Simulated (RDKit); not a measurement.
**Property calculation of CH$_{4}$ClSSi**

System: CH$_{4}$ClSSi, multiplicity 2, SMILES C[Si](S)Cl.
Method: EHT (RDKit 2026.09.1).

The geometry comes from this level: GFN2-xTB.

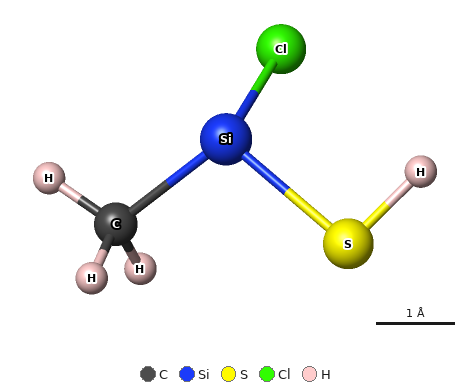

**Figure 1.** The structure as given in the input (ball-and-stick view, seen at an oblique angle).

Summary:

```tsv
quantity	value
outcome	converged
total energy	−15.148797 hartree
hardware	1 thread of Arm Neoverse V2, 24 GiB of memory available, shared host
peak memory	0.074 GiB
```

The input (job.py):
```python
import json
import numpy as np
from rdkit import Chem
from rdkit.Chem import AllChem
from rdkit.Chem import rdDetermineBonds
from rdkit.Chem import rdEHTTools

m = Chem.MolFromXYZFile("mol.xyz")
symbols = [a.GetSymbol() for a in m.GetAtoms()]
start = m.GetConformer().GetPositions().copy()

ok, res = rdEHTTools.RunMol(m, keepOverlapAndHamiltonianMatrices=True)
if not ok:
    raise RuntimeError("the extended Hueckel run failed")
eps = np.array(res.GetOrbitalEnergies())
nel = res.numElectrons
homo = (nel + 1) // 2 - 1
print(f"{res.numOrbitals} orbitals, {nel} valence electrons, sum of one-electron energies {res.totalEnergy:.4f} eV")
for i in range(max(0, homo - 3), min(len(eps), homo + 6)):
    print(f"{i + 1:4d} {eps[i]:10.4f} eV", "(HOMO)" if i == homo else "(LUMO)" if i == homo + 1 else "")
q = np.array(res.GetAtomicCharges())
print("Mulliken charges:", " ".join(f"{a}{i + 1}={c:+.3f}" for i, (a, c) in enumerate(zip(symbols, q))))
op = res.GetReducedOverlapPopulationMatrix()
pairs = [(k, i, op[i * (i + 1) // 2 + k]) for i in range(len(symbols)) for k in range(i) if abs(op[i * (i + 1) // 2 + k]) > 0.1]
print("reduced overlap populations above 0.1")
for k, i, p in pairs:
    print(f"  {symbols[k]}{k + 1}-{symbols[i]}{i + 1} {p:7.3f}")
json.dump(dict(symbols=symbols, start=start.tolist(), energy=res.totalEnergy * 23.060548, homo=eps[homo], lumo=eps[homo + 1] if homo + 1 < len(eps) else None, orbital_energies=eps.round(4).tolist(), charges_mulliken=q.tolist(), bond_orders=[[k + 1, i + 1, round(p, 4)] for k, i, p in pairs], nel=nel), open("results.json", "w"))
```

File mol.xyz:
```
8

C     -0.422270     1.148240    -0.411660
Si     0.392770    -0.565990    -0.455620
S      1.289580    -0.877810     1.508460
Cl    -1.013350    -2.016270    -0.792520
H     -0.834700     1.414420    -1.379600
H     -1.232880     1.157290     0.315340
H      0.294950     1.910950    -0.126250
H      1.525900    -2.170820     1.341840
```

Launch command:
```bash
python job.py
```

Output:
```
20 orbitals, 25 valence electrons, sum of one-electron energies -412.2198 eV
  10   -13.1301 eV
  11   -11.8797 eV
  12   -11.0782 eV
  13    -8.0090 eV (HOMO)
  14     1.1640 eV (LUMO)
  15     4.6265 eV
  16     4.9250 eV
  17     7.0433 eV
  18    10.0384 eV
Mulliken charges: C1=-0.434 Si2=+0.759 S3=-0.125 Cl4=-0.291 H5=+0.038 H6=+0.039 H7=+0.038 H8=-0.023
reduced overlap populations above 0.1
  C1-Si2   0.653
  Si2-S3   0.689
  Si2-Cl4   0.706
  C1-H5   0.791
  C1-H6   0.781
  C1-H7   0.792
  S3-H8   0.731
```

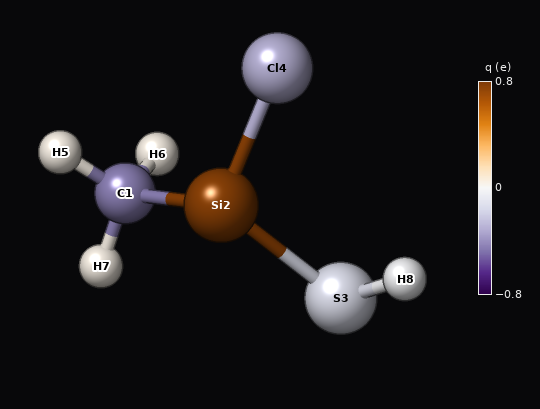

**Figure 2.** Mulliken charges, as the colour of each atom (ball-and-stick view, seen at a tilt; atoms are numbered from 1 in the order of the input). By element: C −0.43, Si +0.76, S −0.12, Cl −0.29 and H −0.02 to +0.04 e.

Timing: the RDKit run behind this (8 atoms in its input) took 0.16 s on one thread of Arm Neoverse V2. The machine was shared with other jobs.
